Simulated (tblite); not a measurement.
C₃H₈ClOSi: frequency calculation

C₃H₈ClOSi, multiplicity 2, computed with GFN2-xTB harmonic vibrations, gas phase (tblite 0.8.0).

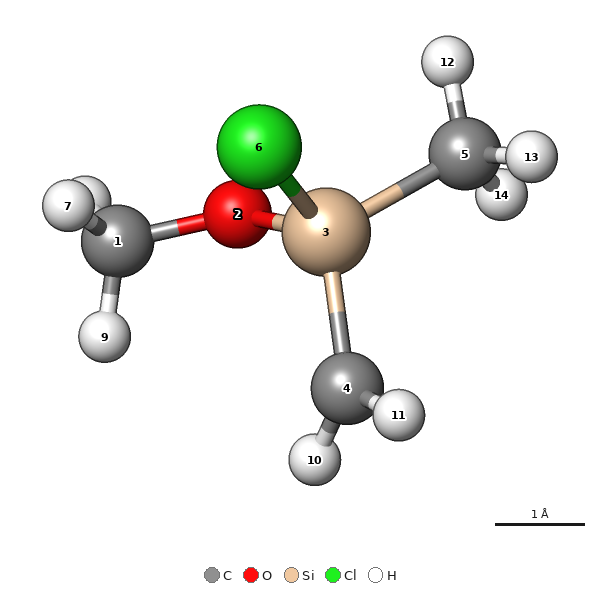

Figure 1. The structure (ball-and-stick view, seen at an oblique angle; atoms are numbered from 1 in the order of the input). Bond lengths as drawn: Cl–Si 2.05 Å, C–H 1.08 to 1.09 Å, C–O 1.40 Å, C–Si 1.85 to 1.90 Å and O–Si 1.62 Å.

## Input
```
{"job": {"kind": "ir", "xc": "GFN2-xTB", "basis": "xTB"}, "charge": 0, "multiplicity": 2}
C      2.355173     0.033700     0.492819
O      1.115913    -0.598186     0.336000
Si    -0.369780     0.051503     0.238866
C     -0.602363     1.138545    -1.241873
C     -1.504197    -1.469954     0.292914
Cl    -0.714519     1.203566     1.898846
H      2.327615     0.743017     1.322614
H      3.096589    -0.737946     0.700202
H      2.630892     0.567693    -0.419306
H      0.127101     1.198576    -2.030887
H     -1.503961     1.695813    -1.421398
H     -1.344589    -2.046537     1.198788
H     -2.544644    -1.164601     0.268253
H     -1.326173    -2.122295    -0.554439
```

The first line tells a small driver script what to run in tblite; the rest is the geometry in Å.

Command:
```bash
OMP_NUM_THREADS=1 python <driver script> task.json out
```

## The program's output
```
mode    cm-1     km/mol
  1      62.0      3.54
  2      82.9      0.16
  3      96.6      0.24
  4     116.1      1.30
  5     127.9      4.61
  6     151.8      1.14
  7     160.9      0.77
  8     195.6      4.87
  9     240.6     27.54
 10     318.5     15.33
 11     426.0     28.42
 12     528.2    120.63
 13     691.0     68.38
 14     711.5     44.61
 15     771.9     44.15
 16     799.9     31.87
 17     843.6    137.80
 18     879.3    151.92
 19    1130.2    104.14
 20    1130.8     39.34
 21    1150.1     94.89
 22    1362.3      6.01
 23    1384.4      7.81
 24    1413.2      2.58
 25    1472.2      1.63
 26    1477.7      4.90
 27    1479.7      0.81
 28    1482.3      1.65
 29    2956.0     31.94
 30    2967.3     29.99
 31    2997.0     24.54
 32    3045.2     14.38
 33    3060.6     24.20
 34    3063.4     12.00
 35    3099.1      2.52
 36    3144.4     15.34
ZPE 269.280  H(298)-E 299.017  G(298)-E 175.120 kJ/mol  S 415.55 J/(mol K)
```

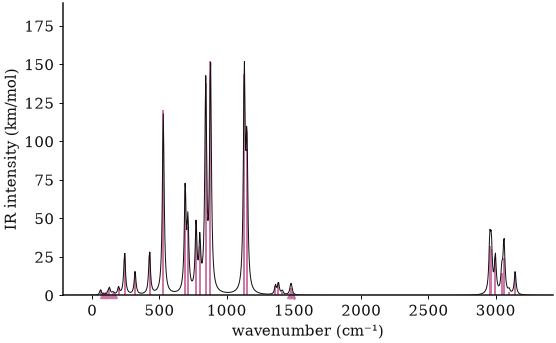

Figure 2. Harmonic infrared spectrum, unscaled: sticks (degenerate modes added up, dark ones marked on the axis) with a Lorentzian envelope of 16 cm⁻¹ full width, scaled to the tallest stick. 36 modes from 62 to 3144 cm⁻¹, none imaginary. The strongest line is at 879 cm⁻¹ (152 km/mol).

## Summary

- outcome: converged
- total energy: −566.9822 eV
- zero-point energy: 64.3590 kcal/mol
- hardware: 1 CPU thread, shared host
- peak memory: 0.61 GiB

Time and hardware: the GFN2-xTB harmonic vibrations run behind this (14 atoms in its input) needed 0.43 s of wall time on one thread of Arm Neoverse V2. The machine was shared with other jobs.
